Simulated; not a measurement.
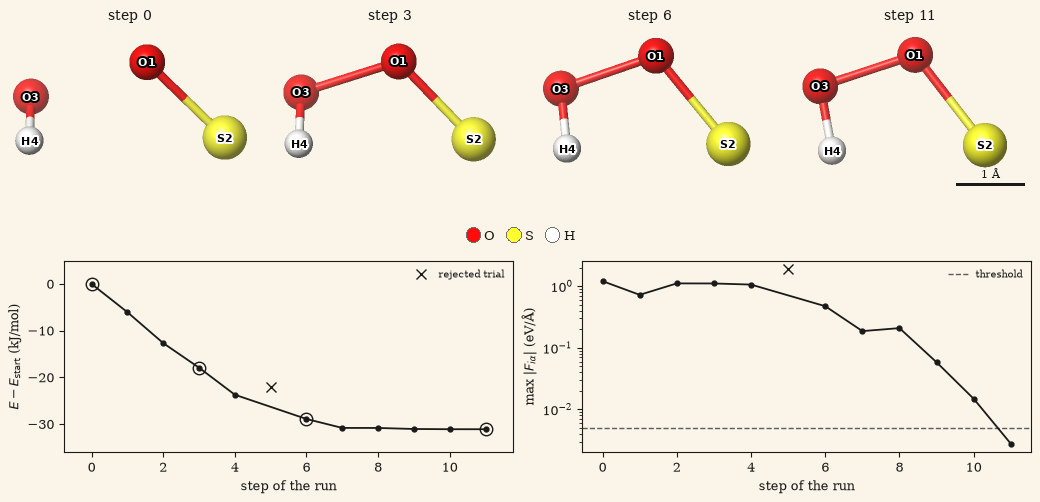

Frames of a relaxation of HSO$_{2}$ (charge −1), marked on the history of the run. Style: ball-and-stick. Shown face on.

These are results of RKS PBE0-D4/def2-TZVPD, not measurements. Set-up: force threshold 0.005 eV/Å; at most 200 steps.

> Describe the path.

Over 10 accepted moves (11 points after the start) the energy falls by 31.1 kJ/mol. The largest force component goes from 1.2 to 0.0028 eV/Å. The line search rejected the trial step at point 5 of the run, counted from 0. H4 moves most after the best rigid fit: 0.45 Å. By element the largest moves are H 0.45 Å, O 0.41 Å, S 0.36 Å. Near-neighbour distances that change, for instance: O1–O3 1.892 → 1.478 Å, S2–O3 2.949 → 2.591 Å, O1–S2 1.624 → 1.696 Å. New bonds form, among them: O1–O3 (1.89 → 1.48 Å). From step 0 to 3: O3 moves most (0.18 Å), energy −17.9 kJ/mol. From step 3 to 6: H4 moves most (0.16 Å), energy −11.0 kJ/mol. From step 6 to 11: O3 moves most (0.17 Å), energy −2.19 kJ/mol.

```csv
step,"E − E(0), kJ/mol","largest force component, eV/Å",note
0,0.00,1.2101,
1,-6.04,0.7253,
2,-12.65,1.1123,
3,-17.91,1.1093,
4,-23.70,1.0640,
5,-22.01,1.8719,rejected
6,-28.88,0.4745,
7,-30.80,0.1870,
8,-30.80,0.2091,
9,-31.03,0.0583,
10,-31.07,0.0149,
11,-31.08,0.0028,
```

Timing: the PBE0-D4/def2-TZVPD run behind this (4 atoms in its input) needed 22 s on 2 threads of Arm Neoverse V1. Launch command: `dft run in.yaml --threads 2 --pin off --events-out ev --progress --plain --max-ram 4352MiB`. The host was shared with other jobs. The program was a development build.
